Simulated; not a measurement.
System: Al wire along [100], 21 atoms a period.

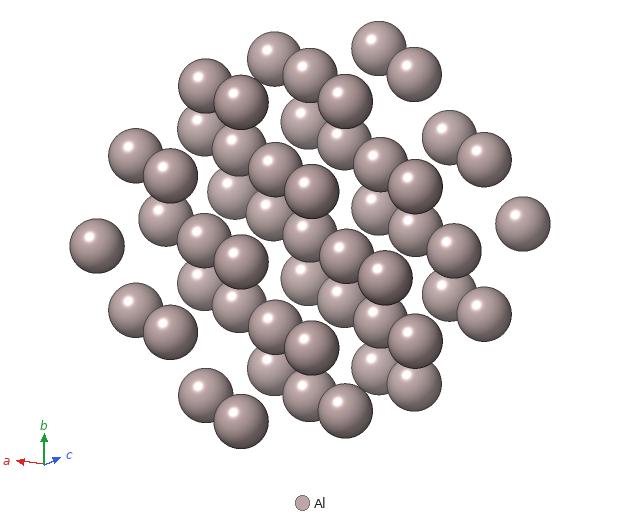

The structure (aluminium light grey). 1×1×2 cells are drawn. Some periodic images of atoms are drawn too.

The cell holds 21 atoms: 21 Al. Its edges and angles: a = 14.880 Å, b = 14.880 Å, c = 3.779 Å, α = 90.0°, β = 90.0°, γ = 90.0°. Vacuum lies along a and b. The structure's axis is c.

```
Al
1.0
    14.88000    0.00000    0.00000
     0.00000   14.88000    0.00000
     0.00000    0.00000    3.77870
Al
21
Direct
  0.21789 0.50000 0.00000
  0.36166 0.36166 0.00000
  0.36166 0.63834 0.00000
  0.50000 0.21789 0.00000
  0.50000 0.50000 0.00000
  0.50000 0.78211 0.00000
  0.63834 0.36166 0.00000
  0.63834 0.63834 0.00000
  0.78211 0.50000 0.00000
  0.22640 0.36338 0.50000
  0.22640 0.63662 0.50000
  0.36338 0.22640 0.50000
  0.36060 0.50000 0.50000
  0.36338 0.77360 0.50000
  0.50000 0.36060 0.50000
  0.50000 0.63940 0.50000
  0.63662 0.22640 0.50000
  0.63940 0.50000 0.50000
  0.63662 0.77360 0.50000
  0.77360 0.36338 0.50000
  0.77360 0.63662 0.50000
```

Method: DFT PBE, plane waves, PAW; bands of a perfect wire; PAW set soft_1. Settings: cutoff 420 eV, 1×1×22 k-mesh, Fermi-Dirac occupations, smearing width 0.05 eV, PAW set soft 1.

**Question.** Give the electronic bands at this level of theory.

The cell holds 63 valence electrons, an odd number, so without spin polarisation at least one band is left partly filled and the system must be a metal. Of the bands kept, 8 cross the Fermi level on this path.

The electronic bands at the labelled points (eV, zero at the Fermi level):

| point | band 30 | band 31 | band 32 | band 33 | band 34 | band 35 | band 36 | band 37 |
| --- | --- | --- | --- | --- | --- | --- | --- | --- |
| Γ | 0.77 | 0.81 | 0.82 | 0.90 | 1.01 | 1.18 | 1.25 | 1.25 |
| Z | -0.82 | -0.82 | -0.48 | -0.11 | -0.11 | 0.27 | 0.27 | 0.44 |

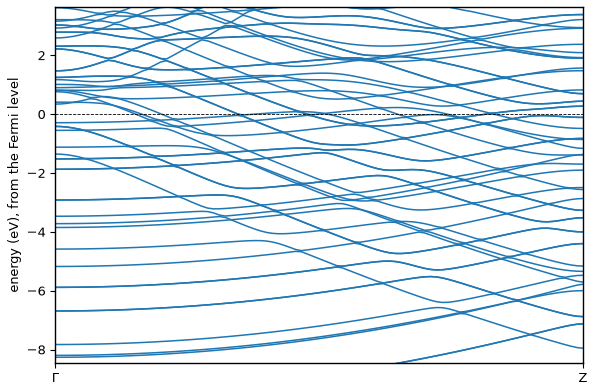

Electronic bands along the path.

Cost of the run (SCF, bands and DOS, PBE, Al, 21 atoms, k-mesh 1×1×22, cutoff 420 eV): 46 s of wall time on 4 threads of Arm Neoverse V2, shared host.

[Logs are printed without paths, hosts, clocks, repeated set-up lines and the standing remarks that a program may print on its own settings, such as how far it seeks lower states.]

[Hosts, paths, dates, database ids (printed as entryN), source tags and the programs' standing remarks are cut or masked in the printed files.]
